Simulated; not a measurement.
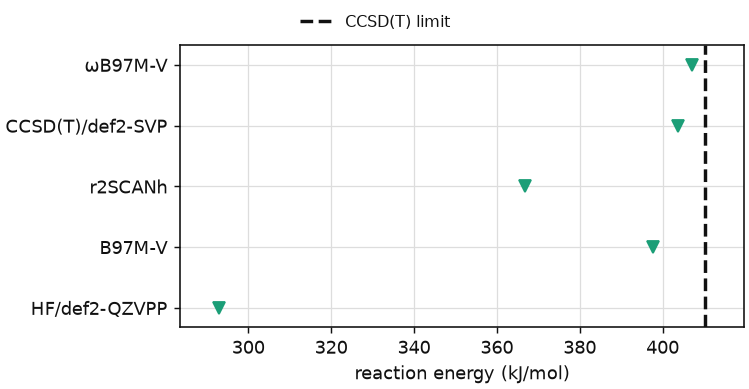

Electronic reaction energy of C₂H₄F₃N (NCC(F)(F)F) → CF₃ (F[C](F)F) [doublet] + CH₄N ([CH2]N) [doublet] (SMILES in brackets) at several levels (functionals in def2-TZVPP unless a basis is named), isolated molecules at PBE0-D4 triple-zeta geometries, minima by their frequencies, no zero-point or thermal terms. The line is frozen-core CCSD(T) at the basis limit (MP2 extrapolated from triple and quadruple zeta, plus CCSD(T) less MP2 in a smaller set). No dispersion term is added to r2SCANh. The distance of CCSD(T)/def2-SVP to the limit includes basis error. The limit lies 8.5 kJ/mol from CCSD(T)/def2-TZVPP, so the line itself is uncertain by a part of that.

> What do zero-point energy and temperature add?

Zero-point change −20.8 kJ/mol; at 298.15 K and 1 bar the CCSD(T) limit plus thermal terms gives an enthalpy of reaction of 394.2 and a free energy of 339.6 kJ/mol (harmonic PBE0-D4 modes, ideal gas).

> Give the values.

| level | kJ/mol | less CCSD(T) limit |
| --- | --- | --- |
| ωB97M-V | 407.1 | −3.2 |
| CCSD(T)/def2-SVP | 403.7 | −6.6 |
| r2SCANh | 366.8 | −43.5 |
| B97M-V | 397.8 | −12.5 |
| HF/def2-QZVPP | 292.9 | −117.4 |
| CCSD(T) limit | 410.3 | 0.0 |
